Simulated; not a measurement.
# The 1T-CoBrI monolayer under a gate

Aim: charge, voltage and capacitance of the 1T-CoBrI monolayer in a field-effect set-up.

Main program and level: unnamed code; plane-wave DFT, LDA, built-in PAW.

## Step 1: Starting point

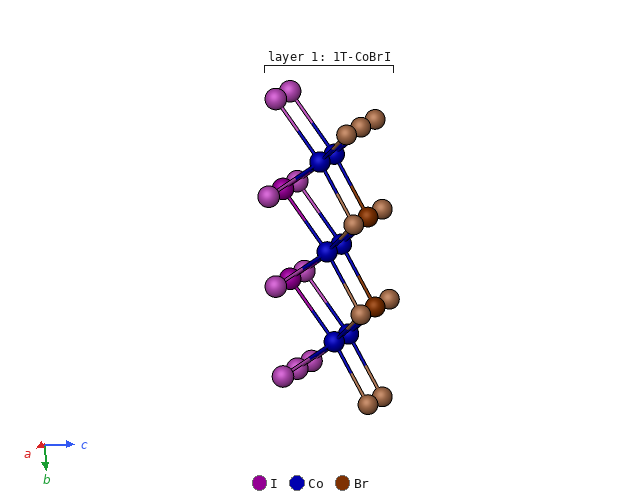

Start, viewed from the side, with the c axis across the page; iodine purple, cobalt blue, bromine brown. 1×2×1 cells are drawn. Some periodic images of atoms are drawn too.

The cell holds 3 atoms: 1 I, 1 Co and 1 Br. Cell: a = 3.680 Å, b = 3.680 Å, c = 36.363 Å, α = 90.0°, β = 90.0°, γ = 120.0°. Vacuum lies along c.

## Step 2: Relaxing the slab

The starting cell is a guess, so the in-plane lattice and the atoms are relaxed first, with the slab cut off from its images along the normal.

Input file input.yaml:

```yaml
crystal:
  lattice:
    - [3.680201, 0.0, 0.0]
    - [-1.8401005, 3.187147557, 0.0]
    - [0.0, 0.0, 36.3626390714]
  atoms:
    - { symbol: I, position: [0.6666666667, 0.3333333333, 0.4633877087] }
    - { symbol: Co, position: [0.0, 0.0, 0.5049295303], spin: 3.0 }
    - { symbol: Br, position: [0.3333333333, 0.6666666667, 0.5366122913] }
  periodic: [true, true, false]
magnetization:
  spin_polarized: true
kpoints:
  mp_grid: { grid: [12, 12, 1] }
hamiltonian:
  xc: lda
scf:
  occupations: { method: fermi_dirac, width: 0.05 }
  convergence: { dr2_threshold: 1.0e-09 }
relax:
  f_tol: 0.004
  max_steps: 90
  cell: {}
output:
  write_potential: true
  write_density: true
  volumetric_format: npy
```

Run with:

```bash
$ dft run input.yaml --threads 8 --pin off --max-ram 12288MiB --backend cpu --events-out ev --progress --plain --runs-dir out
```

Numbers of over 12 decimals in the logs are rounded to 6 here.

What it wrote:

```text
Warning: relax.cell: scf.convergence.dr2_threshold = 1e-9 eV is looser than the 1.87099573969e-10 eV advised for a relaxation that steers and ends on the stress (1e-10 eV for each atom of the cell: 3, times the square of relax.cell.stress_2d_tol = 0.05 N/m over 12.7 Å (the atoms' height at the walk's start and 5 Å past either face), 3.949e-2 GPa, over a crystal's default 0.05). What an SCF threshold leaves in a stress goes as its square root, and in the free energy as the threshold itself, and one threshold admits the most on a small cell: [figures from the program's tests cut] Set scf.convergence.dr2_threshold to 1.87099573969e-10 eV or tighter. [rest of the remark cut]
Engine: dft, x86_64-unknown-linux-gnu
Pseudopotentials: kind: paw
Pseudopotential: I, paw, valence charge 17, recommended cutoff 420 eV (normal), I.paw
Pseudopotential: Co, paw, valence charge 17, recommended cutoff 420 eV (normal), Co.paw
Pseudopotential: Br, paw, valence charge 7, recommended cutoff 420 eV (normal), Br.paw
Functional definition: SPW92
  exchange = slater_x
  correlation = pw_c
Crystal: 3 atoms, lattice volume = 426.510 Å³
Basis set: ecut = 420 eV, 8305 PW (Γ)
Bands: 27, of which v1, the nominal top of the filled ones, is band 21 counted from 1 (20 counted from 0)
Symmetry: 6 space group operations
Space group: P3m1 (ITA 156), of the structure as read, at distance tolerance 7.5e-5 Å
Magnetic group: BNS 156.49 (UNI 1279), of the structure as read, at distance tolerance 7.5e-5 Å
k-points: 19 of 144 (time reversal used)
Non-local potential: I, projectors of the file, l = 0: 2, l = 1: 2, l = 2: 2, l = 3: 2
Non-local potential: Co, projectors of the file, l = 0: 3, l = 1: 2, l = 2: 3, l = 3: 1
Non-local potential: Br, projectors of the file, l = 0: 2, l = 1: 2, l = 2: 2
PAW form: soft (Blöchl's): semilocal exchange-correlation on the pseudo side does not see the compensation charge
PAW frozen core: I, regenerated for the run's functional, and the local potential with it (the file was generated under x = pbe(κ = 0.804, μ = 0.219515), c = pbe(β = 0.066725))
PAW frozen core: Co, regenerated for the run's functional, and the local potential with it (the file was generated under x = pbe(κ = 0.804, μ = 0.219515), c = pbe(β = 0.066725))
PAW frozen core: Br, regenerated for the run's functional, and the local potential with it (the file was generated under x = pbe(κ = 0.804, μ = 0.219515), c = pbe(β = 0.066725))
PAW one-centre angular grid: I, 590 points (default); XC on 64 Gauss nodes
PAW one-centre angular grid: Co, 590 points (default); XC on 64 Gauss nodes
PAW one-centre angular grid: Br, 110 points (default); XC on 64 Gauss nodes
Initial density: superposition of atomic densities (neutral atoms: chi_scale 0, normalization atom)
Starting moments: Σ|m| = 3 μB on 1 of 3 sites
Initial wavefunctions: pseudopotential atomic-orbital guess
Functional: x = slater, c = lda
iter 1 solved again at ethr=1.02e-3 eV; its pass at ethr=3.10e-3 eV (dr2=4.20e-1 eV) is discarded
SCF iter   1: F=—  HF=-15111.002715 eV  |F-HF|=—  |Δ(HF+E_count)|=         —  Δρ=1.04e-2 (↑5.66e-3 ↓1.04e-2)  dr2=4.29e-1  dr2_m=1.78e-1  M=2.955 μB ∫|m|=2.964 μB  β_m=0.30  ethr=1.02e-3  ⟨swp⟩=1.7  Hψ=11119  notcnv=0
Mixer restart at iter 1: flushing history
preconditioner: auto → LDOS  [metal: Δε(μ)=0.041 eV  Ē_g=10.123 eV  σ=0.050 eV  W_gap=0.20  n_scr=20 (ndim 8)  ℏωp=8.6 eV  f_vac=0.813  D(μ)=5.59/eV (n_scr^D=16)]
spin=Collinear: LDOS preconditioning applied to the charge; magnetization (m = ρ↑ − ρ↓) channel mixes plain (no charge-response kernel on spin).
SCF iter   2: F=—  HF=-15111.551068 eV  |F-HF|=—  |Δ(HF+E_count)|=   5.48e-1  Δρ=7.25e-3 (↑6.30e-3 ↓7.25e-3)  dr2=1.07e-1  dr2_m=1.35e-1  M=2.909 μB ∫|m|=2.920 μB  β_m=0.53  ethr=1.02e-3  ⟨swp⟩=5.7  Hψ=2386  notcnv=0  defer=15
SCF iter   3: F=—  HF=-15112.643400 eV  |F-HF|=—  |Δ(HF+E_count)|=         —  Δρ=3.53e-2 (↑3.41e-2 ↓3.53e-2)  dr2=2.70e-1  dr2_m=4.60e0  M=1.106 μB ∫|m|=1.224 μB  β_m=0.53  ethr=2.60e-4  ⟨swp⟩=5.3  Hψ=2954  notcnv=0  defer=54
SCF iter   4: F=—  HF=-15112.677510 eV  |F-HF|=—  |Δ(HF+E_count)|=   3.41e-2  Δρ=1.93e-2 (↑1.93e-2 ↓1.65e-2)  dr2=5.20e-2  dr2_m=1.24e0  M=1.014 μB ∫|m|=1.116 μB  β_m=0.76  ethr=2.60e-4  ⟨swp⟩=5.4  Hψ=2665  notcnv=0  defer=49
SCF iter   5: F=—  HF=-15112.621459 eV  |F-HF|=—  |Δ(HF+E_count)|=   5.61e-2  Δρ=2.84e-3 (↑2.84e-3 ↓2.83e-3)  dr2=1.09e-2  dr2_m=2.96e-2  M=0.999 μB ∫|m|=1.047 μB  β_m=0.72  ethr=1.27e-4  ⟨swp⟩=4.0  Hψ=2532  notcnv=0  defer=38
SCF iter   6: F=—  HF=-15112.617872 eV  |F-HF|=—  |Δ(HF+E_count)|=   3.59e-3  Δρ=8.14e-4 (↑2.19e-4 ↓8.14e-4)  dr2=3.32e-3  dr2_m=4.83e-4  M=0.999 μB ∫|m|=1.039 μB  β_m=0.70  ethr=2.65e-5  ⟨swp⟩=3.2  Hψ=2389  notcnv=0  defer=38
SCF iter   7: F=—  HF=-15112.617530 eV  |F-HF|=—  |Δ(HF+E_count)|=   3.42e-4  Δρ=1.42e-4 (↑1.16e-4 ↓1.42e-4)  dr2=1.16e-4  dr2_m=3.20e-5  M=0.999 μB ∫|m|=1.037 μB  β_m=0.80  ethr=8.10e-6  ⟨swp⟩=2.9  Hψ=1759  notcnv=0  defer=38
SCF iter   8: F=—  HF=-15112.617721 eV  |F-HF|=—  |Δ(HF+E_count)|=   1.90e-4  Δρ=1.26e-4 (↑8.59e-5 ↓1.26e-4)  dr2=1.23e-4  dr2_m=2.34e-6  M=0.999 μB ∫|m|=1.036 μB  β_m=0.66  ethr=2.82e-7  ⟨swp⟩=3.3  Hψ=2276  notcnv=0  defer=38
SCF iter   9: F=—  HF=-15112.617674 eV  |F-HF|=—  |Δ(HF+E_count)|=   4.66e-5  Δρ=2.41e-5 (↑2.02e-5 ↓2.41e-5)  dr2=4.10e-6  dr2_m=1.48e-6  M=0.999 μB ∫|m|=1.036 μB  β_m=0.72  ethr=2.82e-7  ⟨swp⟩=3.1  Hψ=2009  notcnv=0  defer=38
SCF iter  10: F=—  HF=-15112.617698 eV  |F-HF|=—  |Δ(HF+E_count)|=   2.37e-5  Δρ=1.13e-5 (↑7.17e-6 ↓1.13e-5)  dr2=1.54e-7  dr2_m=3.05e-7  M=0.999 μB ∫|m|=1.036 μB  β_m=0.82  ethr=1.00e-8  ⟨swp⟩=3.1  Hψ=1873  notcnv=0  defer=38
SCF iter  11: F=—  HF=-15112.617700 eV  |F-HF|=—  |Δ(HF+E_count)|=   2.51e-6  Δρ=1.41e-6 (↑9.75e-7 ↓1.41e-6)  dr2=8.35e-9  dr2_m=2.38e-9  M=0.999 μB ∫|m|=1.036 μB  β_m=0.81  ethr=3.76e-10  ⟨swp⟩=3.0  Hψ=2083  notcnv=0  defer=38
SCF iter  12: F=—  HF=-15112.617700 eV  |F-HF|=—  |Δ(HF+E_count)|=   2.05e-7  Δρ=5.90e-7 (↑5.90e-7 ↓4.70e-7)  dr2=3.44e-9  dr2_m=2.02e-10  M=0.999 μB ∫|m|=1.036 μB  β_m=0.76  ethr=2.04e-11  ⟨swp⟩=3.2  Hψ=2167  notcnv=0  defer=38
iter 13 did not close the SCF: its close was put off for the exchange–correlation potential of the local minority spin (scf_convergence_deferred on its scf_iter line)
SCF iter  13: F=-15112.617700 eV  HF=-15112.617700 eV  |F-HF|=5.15e-10  |Δ(HF+E_count)|=   1.51e-8  Δρ=1.92e-7 (↑1.92e-7 ↓1.79e-7)  dr2=3.47e-10  dr2_m=9.24e-12  M=0.999 μB ∫|m|=1.036 μB  β_m=0.76  ethr=2.44e-12  ⟨swp⟩=8.7  Hψ=7295  notcnv=0
[...]
SCF 3 converged in 11 iterations: F = -15112.675084 eV  dr2 = 5.97e-11
relax step   3: F+E_penalty+E_count = -15112.67508384 eV  Δ(F+E_penalty+E_count) = -6.419e-3 eV  max|allowed force component| = 1.545e-1 eV/Å  Δτ_max = 0.0347 Å  P = +0.396 N/m  Ω = 413.260 Å³  energy of the carried Pulay correction = +8.709e-4 eV  fix = [c, alpha, beta]  reactions: c +0.000 N/m  (11 SCF iters, accepted)
[...]
relax step   4: F+E_penalty+E_count = -15112.67647942 eV  Δ(F+E_penalty+E_count) = -1.396e-3 eV  max|allowed force component| = 8.263e-2 eV/Å  Δτ_max = 0.0200 Å  P = -0.190 N/m  Ω = 414.892 Å³  energy of the carried Pulay correction = +7.622e-4 eV  fix = [c, alpha, beta]  reactions: c -0.000 N/m  (9 SCF iters, accepted)
[...]
relax step   5: F+E_penalty+E_count = -15112.67712590 eV  Δ(F+E_penalty+E_count) = -6.465e-4 eV  max|allowed force component| = 1.114e-3 eV/Å  Δτ_max = 0.0085 Å  P = -0.015 N/m  Ω = 414.473 Å³  energy of the carried Pulay correction = +7.901e-4 eV  fix = [c, alpha, beta]  reactions: c -0.000 N/m  (8 SCF iters, accepted)
Initial wavefunctions: pseudopotential atomic-orbital guess (no wavefunctions were taken with the density)
iter 1 solved again at ethr=1.08e-6 eV; its pass at ethr=3.10e-3 eV (dr2=4.41e-4 eV) is discarded
SCF iter   1: F=—  HF=-15112.676431 eV  |F-HF|=—  |Δ(HF+E_count)|=         —  Δρ=2.75e-5 (↑2.50e-5 ↓2.75e-5)  dr2=4.83e-6  dr2_m=1.88e-8  M=0.999 μB ∫|m|=1.037 μB  β_m=0.65  ethr=1.08e-6  ⟨swp⟩=5.3  Hψ=13548  notcnv=0
preconditioner: auto → LDOS  [metal: Δε(μ)=0.071 eV  Ē_g=9.594 eV  σ=0.050 eV  W_gap=0.32  n_scr=18 (ndim 8)  ℏωp=8.7 eV  f_vac=0.814  D(μ)=2.64/eV (n_scr^D=12)]
spin=Collinear: LDOS preconditioning applied to the charge; magnetization (m = ρ↑ − ρ↓) channel mixes plain (no charge-response kernel on spin).
SCF iter   2: F=—  HF=-15112.676387 eV  |F-HF|=—  |Δ(HF+E_count)|=   4.37e-5  Δρ=2.64e-5 (↑2.64e-5 ↓2.27e-5)  dr2=6.03e-6  dr2_m=1.57e-8  M=0.999 μB ∫|m|=1.037 μB  β_m=0.56  ethr=1.18e-8  ⟨swp⟩=3.2  Hψ=2293  notcnv=0
SCF iter   3: F=—  HF=-15112.676385 eV  |F-HF|=—  |Δ(HF+E_count)|=   2.24e-6  Δρ=8.16e-6 (↑8.16e-6 ↓6.77e-6)  dr2=9.01e-7  dr2_m=2.54e-9  M=0.999 μB ∫|m|=1.037 μB  β_m=0.69  ethr=1.18e-8  ⟨swp⟩=2.5  Hψ=1347  notcnv=0
SCF iter   4: F=—  HF=-15112.676389 eV  |F-HF|=—  |Δ(HF+E_count)|=   3.66e-6  Δρ=2.82e-6 (↑2.82e-6 ↓2.72e-6)  dr2=9.58e-8  dr2_m=1.32e-10  M=0.999 μB ∫|m|=1.037 μB  β_m=0.62  ethr=2.20e-9  ⟨swp⟩=3.0  Hψ=2114  notcnv=0
SCF iter   5: F=—  HF=-15112.676389 eV  |F-HF|=—  |Δ(HF+E_count)|=   8.35e-7  Δρ=2.06e-6 (↑2.06e-6 ↓1.56e-6)  dr2=2.21e-8  dr2_m=3.12e-10  M=0.999 μB ∫|m|=1.037 μB  β_m=0.48  ethr=2.34e-10  ⟨swp⟩=3.8  Hψ=2210  notcnv=0
SCF iter   6: F=—  HF=-15112.676390 eV  |F-HF|=—  |Δ(HF+E_count)|=   1.77e-7  Δρ=7.36e-7 (↑7.36e-7 ↓3.67e-7)  dr2=2.14e-9  dr2_m=2.15e-10  M=0.999 μB ∫|m|=1.037 μB  β_m=0.36  ethr=5.40e-11  ⟨swp⟩=2.9  Hψ=1633  notcnv=0
SCF iter   7: F=—  HF=-15112.676390 eV  |F-HF|=—  |Δ(HF+E_count)|=   8.34e-9  Δρ=2.90e-7 (↑2.90e-7 ↓1.76e-7)  dr2=3.63e-10  dr2_m=1.33e-10  M=0.999 μB ∫|m|=1.037 μB  β_m=0.59  ethr=5.22e-12  ⟨swp⟩=3.2  Hψ=2112  notcnv=0
SCF iter   8: F=—  HF=-15112.676390 eV  |F-HF|=—  |Δ(HF+E_count)|=   3.06e-8  Δρ=1.03e-7 (↑8.15e-8 ↓1.03e-7)  dr2=1.93e-10  dr2_m=7.23e-12  M=0.999 μB ∫|m|=1.037 μB  β_m=0.54  ethr=1.00e-12  ⟨swp⟩=2.9  Hψ=2017  notcnv=0
SCF iter   9: F=-15112.676390 eV  HF=-15112.676390 eV  |F-HF|=1.42e-10  |Δ(HF+E_count)|=  7.35e-10  Δρ=8.57e-8 (↑6.22e-8 ↓8.57e-8)  dr2=1.18e-10  dr2_m=7.00e-13  M=0.999 μB ∫|m|=1.037 μB  ethr=1.00e-12  ⟨swp⟩=12.1  Hψ=7416  notcnv=0
SCF 6 converged in 9 iterations: F = -15112.676390 eV  dr2 = 1.18e-10
relax step   6: F+E_penalty+E_count = -15112.67638959 eV  Δ(F+E_penalty+E_count) = +7.363e-4 eV  max|allowed force component| = 9.734e-4 eV/Å  Δτ_max = 0.0000 Å  P = -0.020 N/m  Ω = 414.473 Å³  fix = [c, alpha, beta]  reactions: c -0.000 N/m  stress off target by 1.95e-2 N/m on what of the cell is left free  SCF on the basis re-selected at this cell (its energy is not comparable with the rows above)  (9 SCF iters)
basis re-selected at this cell: Δ(F+E_penalty+E_count) = +7.363e-4 eV, ΔP = -0.005 N/m vs the last step (what re-selecting the basis moved, of the pressure what is left beyond the Pulay correction that the steps carried, after the strain that the cell walked since its last selection, with what the two solves' SCF thresholds leave and, on support functions, any second-order correction that the steps lacked; it is no m [...]
WARN: The output density's exchange-correlation potential varies sharply where the density is thin. Do not read a vacuum level from v_tot or v_xc, or from such a field of the output density. On a cell that repeats whose density bears no net charge and no dipole along the vacuum's axis use v_es (v_loc + v_h of the components); under efield.dipole_correction with no amplitude use v_es + v_field, which holds any externa [...]
SCF converged after 9 iterations
Magnetization: 0.9988 μB (20.9994 up, 20.0006 down)
Absolute magnetization: 1.0365 μB (∫|ρ↑−ρ↓|, with the PAW one-centre terms)
Spin contamination: 0.0169 ħ² per cell (⟨S²⟩ above its minimum at these occupations)
Per-site moments (μB) at R_I (Å): [(0.030954, 1.042457), (0.818204, 1.015403), (0.051190, 1.015403)]
Free energy (F): -15112.676390 eV
Harris-Foulkes:  -15112.676390 eV  (|F-HF|=1.42e-10)
Internal energy: -15112.655122 eV  (E = F + TS)
E sigma→0 (E₀):  -15112.665756 eV
Entropy (-TS):   -0.021268 eV (-7.089 meV/atom)
Fermi energy:    -4.730214 eV
--- Per-component energies (eV) ---
  E_band       = -1308.737322
  E_kinetic    = 779.176076
  E_local      = -110080.255180  (includes V_loc(G=0)·N_el)
  E_nonlocal   = 454.546733
  E_hartree    = 54451.905991
  E_xc         = -545.531798
  E_vxc        = -437.402836  (∫ρ·V_xc dr)
  E_paw        = -8277.895315  (= ΣΔE_a)
  E_vpaw       = -928.613223  (= ΣTr[D̂ρ^β])
  E_aug_tail   = 0.000120  (compensation charges beyond the density's cutoff)
  E_ewald      = 48103.992275
  E_core_change = 1.405977  (= ΣΔE_core)
  E_smearing   = -0.021268  (= −TS)
  E_closure    = 0.000000  (closes the sum)
  Σ components = -15112.676390   (vs F -15112.676390, Δ=0.00e0)
--- Forces (eV/Å), atoms counted from 1 ---
  atom   1  I      0.00000000     0.00000000     0.00066909
  atom   2  Co    -0.00000000    -0.00000000    -0.00098397
  atom   3  Br     0.00000000     0.00000000    -0.00059815
  max |Σ_I F_I| component: 9.13e-4 eV/Å
--- 2D stress c σ (N/m, compression-positive) ---
       -0.019542      -0.000000      -0.000000
        0.000000      -0.019542      -0.000000
       -0.000000      -0.000000      -0.000000
  P = ½ c Tr σ = -0.0195 N/m
--- Band table (eV; the first three rows and the last of 38) ---
  k-point 0 ↑: bands = [... 17 lower, -6.4249, -6.4249, -6.0102, -4.0672, -4.0672, -1.5464, -0.5962, -0.2613, ... 2 higher]
  k-point 1 ↑: bands = [... 17 lower, -6.3648, -6.1412, -5.8541, -4.4190, -4.1537, -1.3194, -0.4053, -0.0261, ... 2 higher]
  k-point 2 ↑: bands = [... 17 lower, -6.3945, -5.9243, -5.7374, -4.9902, -4.3256, -0.8623, -0.0923, 0.2620, ... 2 higher]
  k-point 18 ↓: bands = [... 17 lower, -5.7115, -5.3917, -5.2940, -4.4456, -3.9984, -0.1735, 1.0607, 2.1739, ... 2 higher]
  the weakly bound empty levels are not read free of the cell's end (no_gap_told)
--- Relaxed structure (5 steps of the walk, 5 accepted, 1 SCFs on fresh bases) ---
  F+E_penalty+E_count = -15112.67638959 eV   max|allowed force component| = 9.734e-4 eV/Å   (the final SCF, on the basis selected at the relaxed cell)
  cell:  # Å, volume = 414.4733 Å³
    - [3.627899, -1.9355462573834765e-18, 0]
    - [-1.813950, 3.141853, 0]
    - [0, 0, 36.3626390714]
  atoms:
    - { symbol: I, position: [0.666667, 0.333333, 0.463865] }
    - { symbol: Co, position: [-2.389644058864904e-18, 0, 0.502751] }
    - { symbol: Br, position: [0.333333, 0.666667, 0.538313] }
```

It took 39 s on 8 threads of Intel Xeon 6975P-C (Granite Rapids), shared host; peak memory 1.2 GiB; 4.4 min of CPU time.

The steps of the relaxation:

```
step  energy less that of the first step (eV)  largest force component (eV/Å)  volume (Å³)
   1                                   0.0000                          0.7564       426.51
   2                                  -0.0510                          0.3207       415.98
   3                                  -0.0574                          0.1545       413.26
   4                                  -0.0588                          0.0826       414.89
   5                                  -0.0594                          0.0011       414.47
  6*                                  -0.0587                          0.0010       414.47
```

Relaxation steps marked * repeat the geometry before them on a plane-wave basis chosen anew for their cell, so energy and pressure can jump there.

Forces are held to the 6 operations that the run works with; a distortion that breaks them can't arise in this run.

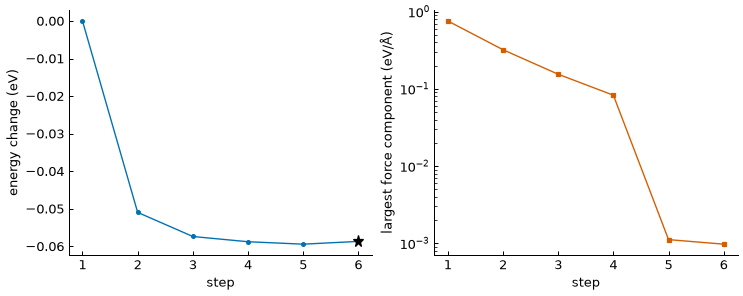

Energy and largest force along the relaxation. Stars mark steps on a basis chosen anew.

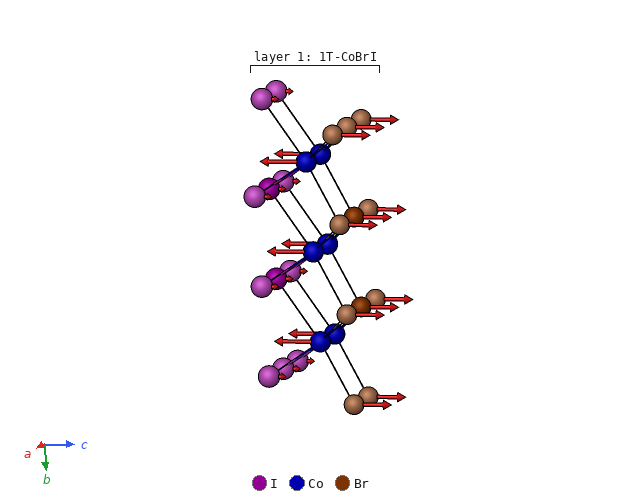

Displacements in the relaxation, exaggerated, measured against the changing cell; the longest in the cell stands for 0.08 Å. 1×2×1 cells are drawn. Some periodic images of atoms are drawn too.

```
cell as run  before  after  change
      a (Å)   3.680  3.628  -1.4 %
      b (Å)   3.680  3.628  -1.4 %
```

The atoms that moved most (Å, along periodic axes as changes of fractional coordinates times the final cell, across vacuum about the mean position):

```
atom     dx     dy      dz  length
 Co2  0.000  0.000  -0.079   0.079
 Br3  0.000  0.000   0.062   0.062
  I1  0.000  0.000   0.017   0.017
```

Final coordinates:

```xyz
3
Lattice="3.6279 0.0000 0.0000 -1.8139 3.1419 0.0000 0.0000 0.0000 36.3626" Properties=species:S:1:pos:R:3
I     1.8139    1.0473   16.8674
Co    0.0000    0.0000   18.2814
Br    0.0000    2.0946   19.5745
```

This step gave:

```
energy at zero smearing : -15112.6658 eV
total moment            : 0.9988 μB
site moments            : 0.03095, 0.8182, 0.05119 μB
```

Site moment by atom:

```
atom  site moment (μB)
  I1             0.031
 Co2             0.818
 Br3             0.051
```

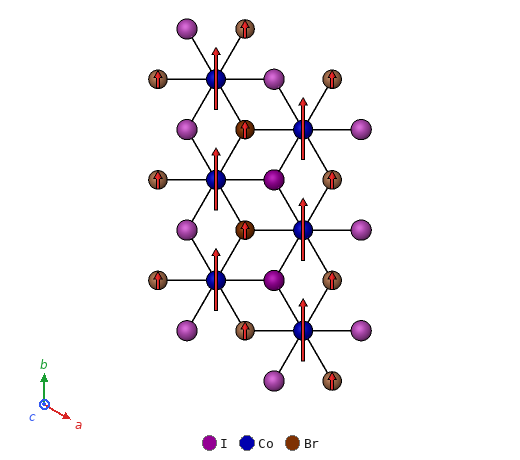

Site moment as arrows, the longest 0.818 μB. Up and down stand for the sign. Arrows give size and sign along the axis of quantisation, drawn up and down the page. Each arrow also spans its atom, so small moments look longer than they are. 1×2×1 cells are drawn. Some periodic images of atoms are drawn too.

The lattice constant a goes from 3.680 to 3.628 Å.

(Continued in part 2 of 3.)

[Logs are printed without paths, hosts, clocks, repeated set-up lines and the standing remarks that a program may print on its own settings, such as how far it seeks lower states.]

[Hosts, paths, dates, database ids (printed as entryN), source tags and the programs' standing remarks are cut or masked in the printed files.]

[Maps of the electrostatic potential energy from the program leave out the sawtooth potential of an applied field or a dipole correction, so their vacuum need not be flat; planar profiles and work functions include it.]
